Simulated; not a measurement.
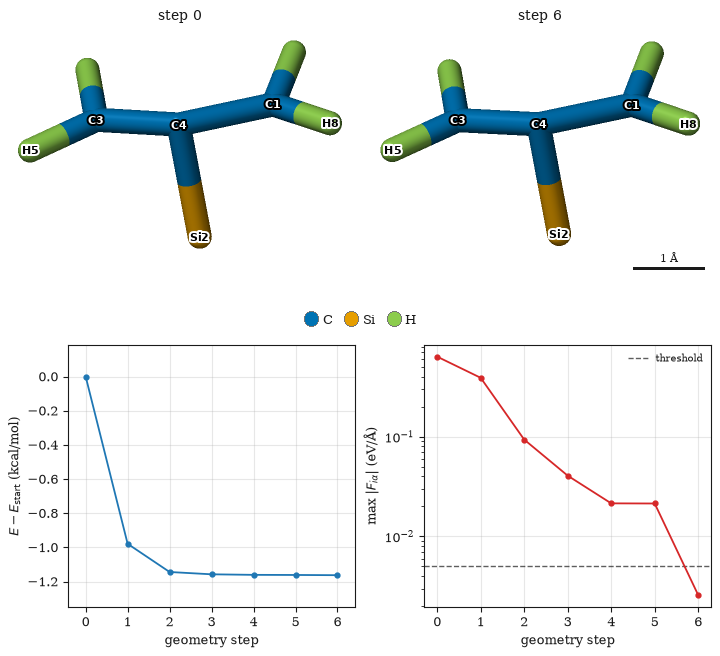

First and last geometry of a relaxation of C3H4Si, with the history of the run. A stick model, seen from a free direction.



The calculation used RKS PBE0-D4/def2-TZVP. Set-up: force threshold 0.005 eV/Å; at most 200 steps.

### Read the history and describe the run.

It converged. After 6 geometry steps the energy has fallen by 1.16 kcal/mol. Largest force component: 0.64 eV/Å at the start, 0.0026 eV/Å at the end. The largest move after the best rigid fit is that of the Si atom, 0.040 Å. Largest moves by element: Si 0.040 Å, H 0.037 Å, C 0.020 Å. Some distances before and after: C–Si 1.816 → 1.787 Å, C–H 1.112 → 1.093 Å, C–C 1.410 → 1.395 Å. The run took 22 s on 2 threads of Arm Neoverse V2, with other jobs on the host.
